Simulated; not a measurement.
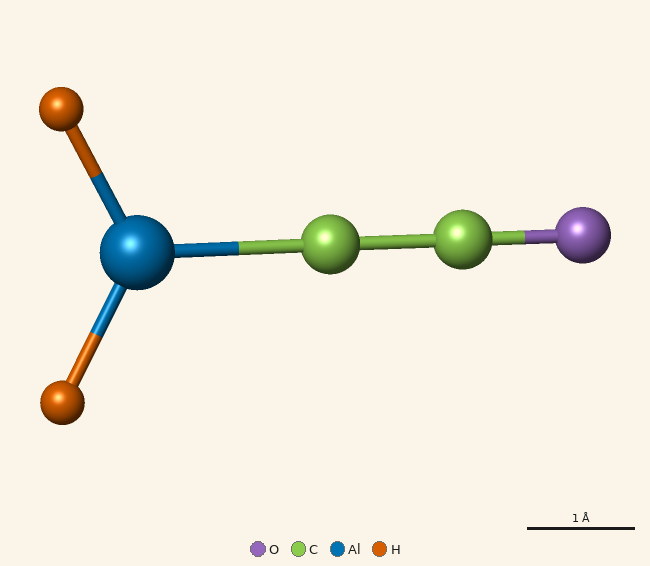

(Drawn from a calculation with the program.)

A ball-and-stick model of a molecule. Every bond is drawn as one stick, whatever its order.

State: neutral, doublet.

**Give the formula.**

C₂H₂AlO, 6 atoms: 2 carbon, 2 hydrogen, 1 aluminium and 1 oxygen.

**Count the bonded pairs by element.**

2 Al–H, 1 C–O, 1 C–C, 1 C–Al. Sticks follow a distance rule.

Time and hardware: the PBE0-D4/def2-TZVP run behind this (6 atoms in its input) took 43 s of wall time on 2 threads of Arm Neoverse V2. The host was shared, and the program was a development build.
